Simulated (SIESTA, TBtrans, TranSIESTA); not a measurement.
# Green-function transport: 3 layers of NaF(001) between Nb(100) leads (relaxed at zero bias, lead layers held), part 4 of 4

Which level of theory is enough for the transmission of 3 layers of NaF(001) between Nb(100) leads (relaxed at zero bias, lead layers held)? The current runs along the third cell vector; the first and last atoms are layers of the leads.

SIESTA 5.4.2, TranSIESTA 5.4.2 and TBtrans 5.4.2; PBE, numerical atomic orbitals (DZP), PseudoDojo norm-conserving files converted to PSML; other levels are named step by step (the session's first sound run).

So far, conductance (G₀): step 6 (transmission at zero bias) 0.00179; step 8 (case basis SZP, periodic cell) 0.00233. Also open channels of the lead: step 6 2.68.

### 10. Transmission at zero bias

This step: LDA, numerical atomic orbitals (DZP), PseudoDojo norm-conserving files converted to PSML; Hamiltonian of the periodic cell between leads' self-energies (TBtrans 5.4.2).

TBT.fdf

```
TS.Voltage 0 eV
TBT.HS DEV.TSHS
%block TBT.k
  16 0 0 0.0
  0 16 0 0.0
  0 0 1 0.0
%endblock TBT.k
%block TBT.Contour.line
  from -0.62 eV to 0.62 eV
  delta 0.04 eV
  method mid-rule
%endblock TBT.Contour.line
TBT.T.Bulk true
TBT.DOS.Gf true
TBT.T.Eig 0
TBT.Elecs.Eta 0.0001 eV
%include DEV.fdf
```

On the command line:

```console
> OMP_NUM_THREADS=1 mpirun -n 4 tbtrans TBT.fdf > lda.tbt0.out
```

The program printed:

```text
[set-up: chosen lines alone; mixer, timer, moment and ruler lines and repeats of a warning are left out throughout]
                           *  WELCOME TO TBtrans  *
reinit: Reading from file TBT.fdf
reinit: System Label: DEV
tbt: Number of transport k-points = 130
tbt: Electronic temperature (reference)             =  300.0000 K
tbt: No applied bias
tbt:           >> Electrodes <<
tbt: >> Left
tbt:   Chemical shift                               =    0.000000 eV
tbt:   Electronic temperature                       =  300.000000 K
[...]
tbt:   Chemical shift                               =    0.000000 eV
tbt:   Electronic temperature                       =  300.000000 K
tbt:   Electrode self-energy imaginary Eta          =  0.1000E-03 eV
ts:              >> TBtrans contour <<
 Left principal cell is perfect!
 Right principal cell is perfect!
Region (11): [A]-device
  [ 5 -- 15 ]
  [ 1 -- 4 ]
  [ 16 -- 19 ]
  [ 12 -- 15 ]
Region (3): [TRI] device region
tbt: [memory] sum of electrode and sparse: 8.706 MB
tbt: Estimated file size of DEV.TBT.nc: 4.867 MB
[...]
Currents (ensure entire Fermi function window):
Left -> Right, V [V] / I [A]:  0.00000     V /  0.00000     A
Left -> Right, V [V] / P [W]:  0.00000     V /  0.00000     W
```

It took 55 s on 4 MPI ranks of Arm Neoverse V2, shared host; peak memory 0.21 GiB.

One spin. The transmission by energy, zero at the Fermi level:

| energy (eV) | transmission |
| --- | --- |
| -0.600 | 5.8e-4 |
| -0.520 | 5.0e-4 |
| -0.440 | 0.0114 |
| -0.400 | 0.00228 |
| -0.320 | 0.00123 |
| -0.240 | 0.00339 |
| -0.200 | 0.0102 |
| -0.120 | 0.00242 |
| -0.040 | 0.00531 |
| 0.000 | 0.00578 |
| 0.040 | 0.00771 |
| 0.120 | 0.00878 |
| 0.240 | 0.0231 |
| 0.320 | 0.0590 |
| 0.400 | 0.0293 |
| 0.520 | 0.0479 |
| 0.600 | 0.0503 |

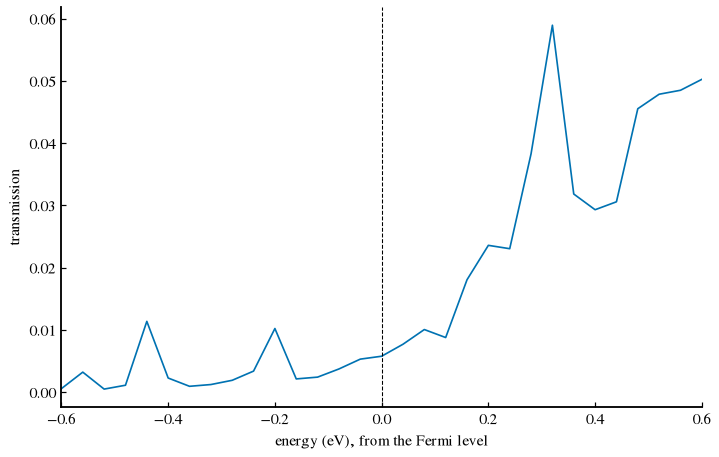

Transmission, plotted against energy.

The conductance is 0.00629 G0, 3.5 times that of the case periodic cell. The layers next to the electrodes carry up to 2.6 times the density of states of their neighbours, as a mean over the energy window, which a clean join to the bulk electrodes would not give, so these densities of states aren't the junction's own. In two junctions of this kind that were run again with their own Hamiltonian in the electrode layers, the excess vanished and the conductance moved by 4 and 5 % (one of them with a smaller broadening too); single k-points can move more. Per area that is a resistance of 0.226 Ω µm².

### 11. Self-consistent junction, 0 V

This step: PBE, numerical atomic orbitals (DZP), PseudoDojo norm-conserving files converted to PSML; periodic run of the junction (SIESTA 5.4.2).

 The transverse mesh named in this case acts in the transmission step alone.

DEV.fdf

```
SystemLabel DEV
NumberOfAtoms 19
NumberOfSpecies 3
%block ChemicalSpeciesLabel
  1 41 Nb
  2 9 F
  3 11 Na
%endblock ChemicalSpeciesLabel
LatticeConstant 1.0 Ang
%block LatticeVectors
  3.320000 0.000000 0.000000
  0.000000 3.320000 0.000000
  0.000000 0.000000 29.520000
%endblock LatticeVectors
AtomicCoordinatesFormat Ang
%block AtomicCoordinatesAndAtomicSpecies
  0.000000 0.000000 0.830000 1
  1.660000 1.660000 2.490000 1
  0.000000 0.000000 4.150000 1
  1.660000 1.660000 5.810000 1
  0.000000 -0.000000 7.500204 1
  1.660000 1.660000 8.970407 1
  1.660000 1.660000 11.501320 2
  -0.000000 -0.000000 11.481174 3
  -0.000000 0.000000 13.934065 2
  1.660000 1.660000 13.936360 3
  1.660000 1.660000 16.348348 2
  -0.000000 -0.000000 16.356883 3
  1.660000 1.660000 18.846369 1
  0.000000 0.000000 20.320312 1
  1.660000 1.660000 22.000549 1
  0.000000 0.000000 23.710000 1
  1.660000 1.660000 25.370000 1
  0.000000 0.000000 27.030000 1
  1.660000 1.660000 28.690000 1
%endblock AtomicCoordinatesAndAtomicSpecies
XC.Functional GGA
XC.Authors PBE
PAO.BasisSize DZP
PAO.EnergyShift 0.01 Ry
PAO.SplitNorm 0.15
Mesh.Cutoff 300 Ry
ElectronicTemperature 300 K
Spin non-polarized
MaxSCFIterations 200
SCF.MustConverge true
SCF.DM.Tolerance 0.0001
SCF.H.Tolerance 0.001 eV
SCF.Mixer.Method Pulay
SCF.Mixer.Weight 0.05
SCF.Mixer.History 10
WriteMullikenPop 1
%block kgrid.MonkhorstPack
  8 0 0 0.0
  0 8 0 0.0
  0 0 2 0.0
%endblock kgrid.MonkhorstPack
%block TS.Elecs
  Left
  Right
%endblock TS.Elecs
%block TS.Elec.Left
  HS ELEC.TSHS
  DM-init bulk
  chemical-potential Left
  semi-inf-direction -A3
  electrode-position 1
  bulk true
  Eta 0.0001 eV
  Out-of-core true
  tbt.Out-of-core false
%endblock TS.Elec.Left
%block TS.Elec.Right
  HS ELEC.TSHS
  DM-init bulk
  chemical-potential Right
  semi-inf-direction +A3
  electrode-position end -1
  bulk true
  Eta 0.0001 eV
  Out-of-core true
  tbt.Out-of-core false
%endblock TS.Elec.Right
%block TS.ChemPots
  Left
  Right
%endblock TS.ChemPots
%block TS.ChemPot.Left
  mu V/2
  contour.eq
    begin
      C-Left
      T-Left
    end
%endblock TS.ChemPot.Left
%block TS.Contour.C-Left
  part circle
  from -80.0 eV + V/2 to -10 kT + V/2
  points 40
  method g-legendre
%endblock TS.Contour.C-Left
%block TS.Contour.T-Left
  part tail
  from prev to inf
  points 10
  method g-fermi
%endblock TS.Contour.T-Left
%block TS.ChemPot.Right
  mu -V/2
  contour.eq
    begin
      C-Right
      T-Right
    end
%endblock TS.ChemPot.Right
%block TS.Contour.C-Right
  part circle
  from -80.0 eV - V/2 to -10 kT - V/2
  points 40
  method g-legendre
%endblock TS.Contour.C-Right
%block TS.Contour.T-Right
  part tail
  from prev to inf
  points 10
  method g-fermi
%endblock TS.Contour.T-Right
TS.Elecs.Neglect.Principal true
TS.Contours.Eq.Pole 2.5 eV
%block TS.Contours.nEq
  neq
%endblock TS.Contours.nEq
%block TS.Contour.nEq.neq
  part line
  from -|V|/2 - 5 kT to |V|/2 + 5 kT
  delta 0.02 eV
  method mid-rule
%endblock TS.Contour.nEq.neq
Diag.ParallelOverK true
SaveElectrostaticPotential true
DM.UseSaveDM true
SolutionMethod diagon
TS.HS.Save true
```

On the command line:

```console
> OMP_NUM_THREADS=1 mpirun -n 4 siesta DEV.fdf > dense.scf0.out
```

The program printed:

```text
[...]
initatomlists: Number of atoms, orbitals, and projectors:     19   313   297
siesta: k-grid: Number of k-points = 77
Attempting to read DM from file... Failed...
InitMesh: MESH = 36 x 36 x 320 = 414720
[...]
iscf     Eharris(eV)        E_KS(eV)     FreeEng(eV)     dDmax    Ef(eV) dHmax(eV)
[...]
scf:   25   -27771.777255   -27771.777256   -27771.821331  0.000101 -3.929954  0.003368
   scf:   26   -27771.777258   -27771.777257   -27771.821331  0.000059 -3.929976  0.001836
   scf:   27   -27771.777256   -27771.777257   -27771.821332  0.000152 -3.930163  0.001184
   scf:   28   -27771.777260   -27771.777258   -27771.821332  0.000042 -3.930166  0.000878
[...]
SCF Convergence by DM+H criterion
max |DM_out - DM_in|         :     0.0000422515
max |H_out - H_in|      (eV) :     0.0008778399
SCF cycle converged after 28 iterations
siesta:         Total =  -27771.777258
siesta:         Fermi =      -3.930166
Job completed
```

Run time: 1.8 min. Hardware: 4 MPI ranks; peak memory 1.2 GiB.

The potential energy less E_F, planar mean oscillates, so the rows of the table below give means over windows of 2.5 Å about each position, cut where the curve ends. Its first 14 maxima inside the range that stand out by 2 % of the span (Å: eV): 1.7: -6.10, 3.3: -6.08, 5.0: -6.17, 6.7: -5.95, 8.2: -9.34, 10.4: 0.237, 12.7: 0.210, 15.1: 0.0972, 17.4: 0.144, 19.6: -9.32, 21.1: -5.92, 22.9: -5.52, 24.5: -6.09, 26.2: -6.09. Its first 14 minima: 0.8: -24.1, 2.5: -24.1, 4.2: -24.1, 5.8: -24.2, 7.5: -24.2, 8.9: -24.6, 11.5: -13.4, 13.9: -13.7, 16.3: -13.5, 18.8: -24.5, 20.3: -24.2, 22.0: -24.0, 23.7: -24.1, 25.4: -24.1.

Electrostatic, planar mean. Table of potential energy less E_F, planar mean by z; means over each step:

| z (Å) | potential energy less E_F, planar mean (eV) |
| --- | --- |
| 0.0 | -16.0 |
| 2.5 | -12.3 |
| 5.0 | -16.1 |
| 7.5 | -13.7 |
| 10.0 | -7.50 |
| 12.5 | -4.28 |
| 15.0 | -4.51 |
| 17.5 | -6.25 |
| 20.0 | -15.6 |
| 22.5 | -14.3 |
| 25.0 | -13.9 |
| 27.5 | -14.5 |

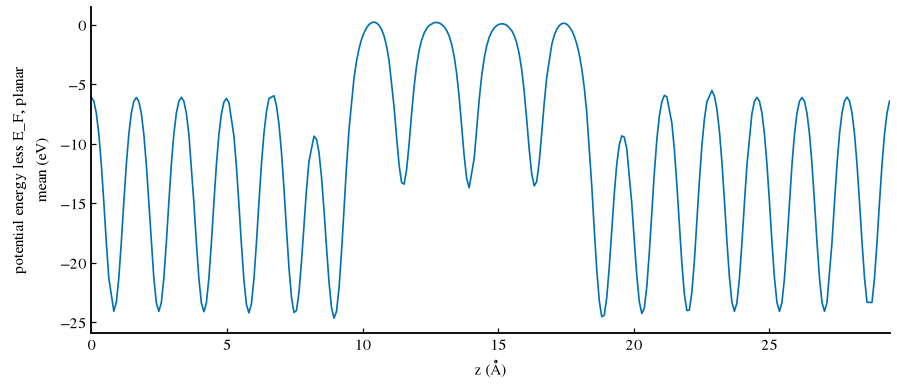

Potential energy less E_F, planar mean against z.

Counted from each run's Fermi level, the end layer's on-site energies lie 0.011 eV from those of the bulk electrode, a small step on average.

### 12. Transmission at zero bias

This step: PBE, numerical atomic orbitals (DZP), PseudoDojo norm-conserving files converted to PSML; Hamiltonian of the periodic cell between leads' self-energies (TBtrans 5.4.2).

TBT.fdf, as its differences from that of step 10:

```diff
@@ -3,4 +3,4 @@
 %block TBT.k
-  16 0 0 0.0
-  0 16 0 0.0
+  32 0 0 0.0
+  0 32 0 0.0
   0 0 1 0.0
```

On the command line:

```console
> OMP_NUM_THREADS=1 mpirun -n 4 tbtrans TBT.fdf > dense.tbt0.out
```

The program printed:

```text
[set-up: chosen lines alone; mixer, timer, moment and ruler lines and repeats of a warning are left out throughout]
                           *  WELCOME TO TBtrans  *
reinit: Reading from file TBT.fdf
reinit: System Label: DEV
tbt: Number of transport k-points = 514
tbt: Electronic temperature (reference)             =  300.0000 K
tbt: No applied bias
tbt:           >> Electrodes <<
tbt: >> Left
tbt:   Chemical shift                               =    0.000000 eV
tbt:   Electronic temperature                       =  300.000000 K
[...]
tbt:   Chemical shift                               =    0.000000 eV
tbt:   Electronic temperature                       =  300.000000 K
tbt:   Electrode self-energy imaginary Eta          =  0.1000E-03 eV
ts:              >> TBtrans contour <<
 Left principal cell is perfect!
 Right principal cell is perfect!
Region (11): [A]-device
  [ 5 -- 15 ]
  [ 1 -- 4 ]
  [ 16 -- 19 ]
  [ 12 -- 15 ]
Region (3): [TRI] device region
tbt: [memory] sum of electrode and sparse: 8.708 MB
tbt: Estimated file size of DEV.TBT.nc: 19.228 MB
[...]
Currents (ensure entire Fermi function window):
Left -> Right, V [V] / I [A]:  0.00000     V /  0.00000     A
Left -> Right, V [V] / P [W]:  0.00000     V /  0.00000     W
```

It took 3.5 min on 4 MPI ranks; peak memory 0.31 GiB.

One spin. Transmission against energy, zero at the Fermi level:

| energy (eV) | transmission |
| --- | --- |
| -0.600 | 6.2e-4 |
| -0.520 | 0.00189 |
| -0.400 | 0.00112 |
| -0.320 | 0.00217 |
| -0.240 | 0.00116 |
| -0.160 | 0.00503 |
| -0.120 | 0.00109 |
| -0.040 | 0.00129 |
| 0.000 | 0.00338 |
| 0.040 | 0.00180 |
| 0.120 | 0.00235 |
| 0.240 | 0.00452 |
| 0.320 | 0.0398 |
| 0.400 | 0.0177 |
| 0.520 | 0.0260 |
| 0.560 | 0.0327 |
| 0.600 | 0.0259 |

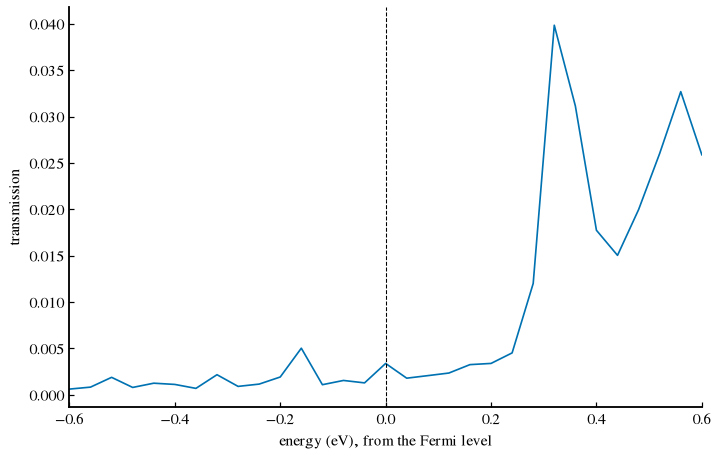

Transmission, plotted against energy.

The conductance is 0.00217 G0, 21 % over that of the case periodic cell. That is a thermal mean; T at the Fermi level itself gives 0.00338 G0, and T(E) is not smooth near it. The layers next to the electrodes carry up to 4.1 times the density of states of their neighbours, as a mean over the energy window, which a clean join to the bulk electrodes would not give, so these densities of states aren't the junction's own. In two junctions of this kind that were run again with their own Hamiltonian in the electrode layers, the excess vanished and the conductance moved by 4 and 5 % (one of them with a smaller broadening too); single k-points can move more. Per area that is a resistance of 0.654 Ω µm².

### 13. The ladder of levels

This step: transmission of one junction over levels of basis, functional and code, with cost (SIESTA post-processed).

The levels are set side by side. They share one geometry, unless a row names other leads, so they differ by the settings that each row names.

Times from shared hosts; unsound rungs are left out. Ladder, by row:

| level | program | T at E_F, sum over listed spins | conductance (G0) | r.m.s. of T(E) from the first row | core-minutes, all zero-bias steps |
| --- | --- | --- | --- | --- | --- |
| periodic cell | TBtrans | 0.002009 | 0.001794 | 0 | 11.44 |
| basis SZP, periodic cell | TBtrans | 0.00274 | 0.002328 | 0.004232 | 5.73 |
| functional LDA, periodic cell | TBtrans | 0.005782 | 0.00629 | 0.01423 | 12.32 |
| periodic cell, transverse k mesh 32×32 | TBtrans | 0.003384 | 0.002174 | 0.004964 | 22.04 |

1e-10 stands for smaller values and for energies where a level's lead has no channel. Table of transmission by energy, zero at the Fermi level:

| energy (eV) | periodic cell | basis SZP, periodic cell | functional LDA, periodic cell | periodic cell, transverse k mesh … |
| --- | --- | --- | --- | --- |
| -0.600 | 4.0e-4 | 3.6e-4 | 5.8e-4 | 6.2e-4 |
| -0.440 | 0.00387 | 8.8e-4 | 0.0114 | 0.00126 |
| -0.280 | 9.4e-4 | 0.00146 | 0.00191 | 9.1e-4 |
| -0.200 | 0.00456 | 0.00701 | 0.0102 | 0.00192 |
| -0.160 | 0.00110 | 0.00318 | 0.00213 | 0.00503 |
| 0.000 | 0.00201 | 0.00274 | 0.00578 | 0.00338 |
| 0.160 | 0.00485 | 0.00798 | 0.0181 | 0.00326 |
| 0.280 | 0.0141 | 0.00989 | 0.0383 | 0.0120 |
| 0.360 | 0.0279 | 0.0304 | 0.0318 | 0.0311 |
| 0.440 | 0.00884 | 0.0115 | 0.0306 | 0.0150 |
| 0.600 | 0.0280 | 0.0267 | 0.0503 | 0.0259 |

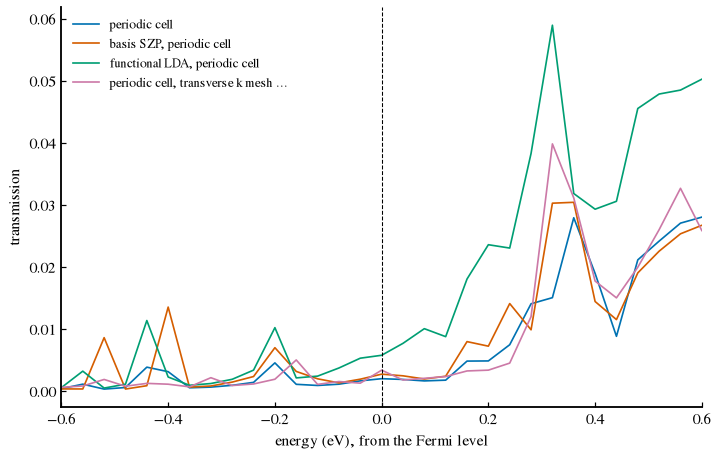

Transmission against energy.

### 14. Outcome

```yaml
conductance_periodic_cell: 0.00179 G₀
conductance_basis_szp_periodic_cell: 0.00233 G₀
conductance_functional_lda_periodic_cell: 0.00629 G₀
conductance_periodic_cell_transverse_k_mesh_32x32: 0.00217 G₀
largest_force_component_left_on_a_free_atom_in_the_relaxation_shown_at_its_settings: 0.0625 eV/Å
```

What this shows: The conductance is 0.00179 G0 by periodic cell and spans 0.00179 (periodic cell) to 0.00629 G0 (functional LDA, periodic cell) over the 4 levels of the ladder counted here; side tests aren't counted. So the choice decides the result. In the case periodic cell the junction passes 0.065 % of what the lead's channels allow, which is tunnelling. Among rungs that give a conductance the cost spans 5.7 to 22 core-minutes on shared hosts, where costs within about 30 % count as alike and the number of cycles enters too; no other level comes within 10 % of the conductance by periodic cell. In the case periodic cell, transverse k mesh 32×32 T(E) doesn't run one way near the Fermi level; it lies from 0.0013 to 0.0034 within 0.08 eV. T(E) is not on one transverse mesh throughout (16×16 and 32×32), so differences between cases hold the meshes' errors too. The join to the bulk electrodes is poor in 4 of the transmission runs shown, as the density of states beside them shows, so differences of a few per cent between cases aren't significant. The barrier is strained to the lead's lattice, with one termination and registry; semilocal functionals give it too small a gap. Of the session's 16 records, 4 are not shown: repeated electrode runs and relaxations, cycles of the same form as earlier ones, some side tests of settings, or summaries that rest on unsound runs.

[Logs are printed without paths, hosts, clocks, repeated set-up lines and the standing remarks that a program may print on its own settings, such as how far it seeks lower states.]

[Hosts, paths, dates, database ids (printed as entryN), source tags and the programs' standing remarks are cut or masked in the printed files.]

[The hand estimate by Mott's formula is printed only where it lies within 25 % of the full integral.]
